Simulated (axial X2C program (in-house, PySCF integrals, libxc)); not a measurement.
**RfSi⁺: relativistic diatomic calculation**

RfSi⁺, single determinant with Ω = 3/2. Level asked for: HF, two-component X2C with atomic mean-field Coulomb and Gaunt terms, Rf dyall-cv3z, Si dyall-v3z (cores contracted) (axial X2C program (in-house, PySCF integrals, libxc)).

**Input**
```
{"zs": [104, 14], "q": 1, "bas": ["dyall-cv3z", "dyall-v3z"], "levels": ["PBE0", "HF", "M06"], "cc": true, "r0": 2.73, "thr": -1.0, "nmax": 90, "npts": 10, "nst": 2, "ntry": 6}
```

The line is the task of a batch: nuclear charges, charge, bases, the levels to run, a first guess of the distance and further settings. This report covers HF with spin-orbit coupling. The log is that of the reference distance 2.561 Å.

Launched within a batch (the task file carries these settings):
```bash
python <driver script> task.json out
```

**Log**
```
two-component X2C + atomic mean field  HF
basis functions 268  fitting functions 1262  grid points 5083
iter        total energy     max residual
   1     -38917.050236421     2.68e+00
   2     -38917.106874884     1.68e-02
   3     -38917.110342643     1.29e-01
   4     -38917.112460841     8.86e-02
   5     -38917.113534484     3.47e-03
   6     -38917.114221912     4.31e-02
   7     -38917.114596223     3.08e-02
   8     -38917.114885221     2.41e-03
   9     -38917.115010872     1.09e-02
  10     -38917.115094095     1.09e-02
  11     -38917.115150925     2.85e-03
  12     -38917.115182046     2.87e-03
  13     -38917.115196601     3.25e-03
  14     -38917.115203505     1.28e-03
  15     -38917.115206820     4.11e-04
  16     -38917.115208384     8.66e-04
  17     -38917.115209051     4.85e-04
  18     -38917.115209359     5.23e-05
  19     -38917.115209556     2.66e-04
  20     -38917.115209712     2.99e-04
  21     -38917.115209822     1.45e-04
  22     -38917.115209887     2.56e-05
  23     -38917.115209924     1.01e-04
  24     -38917.115209947     8.41e-05
  25     -38917.115209961     2.37e-05
  26     -38917.115209967     1.93e-05
  27     -38917.115209970     2.59e-05
  28     -38917.115209971     1.21e-05
  29     -38917.115209971     1.06e-06
converged
one-electron -53114.47340350  Coulomb 14571.19967687  exact exchange -627.10764887  xc functional 0.00000000  nuclear repulsion 300.85201839  atomic mean-field constant -47.58585287
correlated 7  virtual 317  natural virtual 90  E(MP2) -0.117687079  MP2 remainder -0.004010088
iter   CCSD correlation   residual
   1     -0.130262513   1.41e-01
   2     -0.138537061   7.23e-02
   3     -0.140787757   3.81e-02
   4     -0.142327567   2.34e-02
   5     -0.142784759   1.11e-02
   6     -0.142970455   5.50e-03
   7     -0.143042617   3.27e-03
   8     -0.143045823   2.10e-03
   9     -0.143054992   1.34e-03
  10     -0.143063362   7.39e-04
  11     -0.143071313   3.60e-04
  12     -0.143072398   1.81e-04
  13     -0.143074069   1.01e-04
  14     -0.143075233   5.68e-05
  15     -0.143076363   3.41e-05
  16     -0.143077021   2.06e-05
  17     -0.143077216   1.23e-05
  18     -0.143077303   8.23e-06
  19     -0.143077342   5.56e-06
  20     -0.143077395   3.63e-06
  21     -0.143077404   2.22e-06
(T) -0.009100949086008732  T1 0.0908  D1 0.1783  max T2 0.066
```

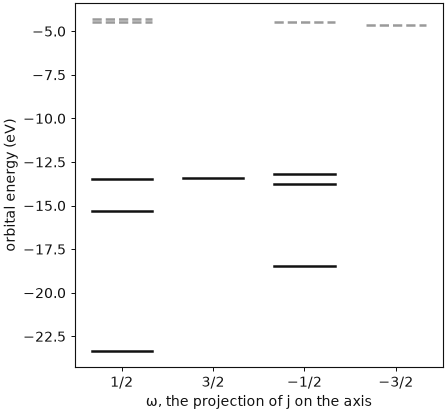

Fig. 1: Orbital energies near the frontier at 2.56 Å, filled (solid) and empty (dashed). The highest filled spinor (−1/2; 58 % Rf s, 21 % Rf p) lies at −13.19 eV, the lowest empty one (−3/2; 88 % Rf d, 10 % Si p) at −4.66 eV.

**What the run reported**

- outcome: not converged in a step after the SCF shown
- hardware: 1 thread of Arm Neoverse V1, 24 GiB of memory available, shared host
- wall time: 24 s
- peak memory: 0.62 GiB

**What went wrong**

The SCF whose log is shown converged, but a later step did not. The run therefore gave no full result. Hartree–Fock lacks correlation, so it usually binds too weakly.
